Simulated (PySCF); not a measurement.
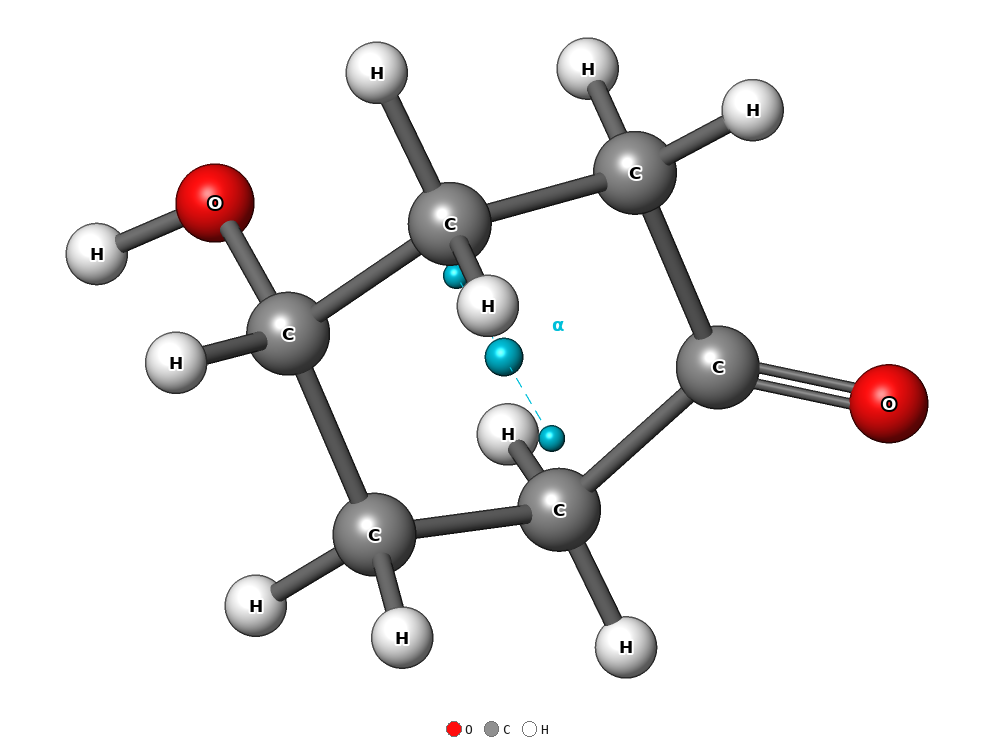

The small points mark where nucleus-independent chemical shifts (NICS) were computed: at the centre of each lettered ring and 1 Å above and below it. Geometry: a frame of a GFN2-xTB molecular-dynamics simulation, not a minimum. Method: GIAO PBE0/pcSseg-1 NMR shielding, non-relativistic, gas phase (PySCF 2.14.0).

Give NICS(0), NICS(1) and the out-of-plane component NICS(1)zz for each ring (means of the two sides).

```
ring  members  NICS(0)  NICS(1)  NICS(1)zz
   α       C6      0.8     −0.8        3.0
```

Values in ppm.

Question: What do the values say about the ring currents?

Answer: Ring α: weak, as in a non-aromatic ring. NICS is one index among several.

Run time: the PBE0/pcSseg-1 NMR shielding run behind this (18 atoms in its input) took 29 s (wall time) on one thread of Arm Neoverse V1, with a peak memory of 0.87 GiB. The host was shared with other jobs.
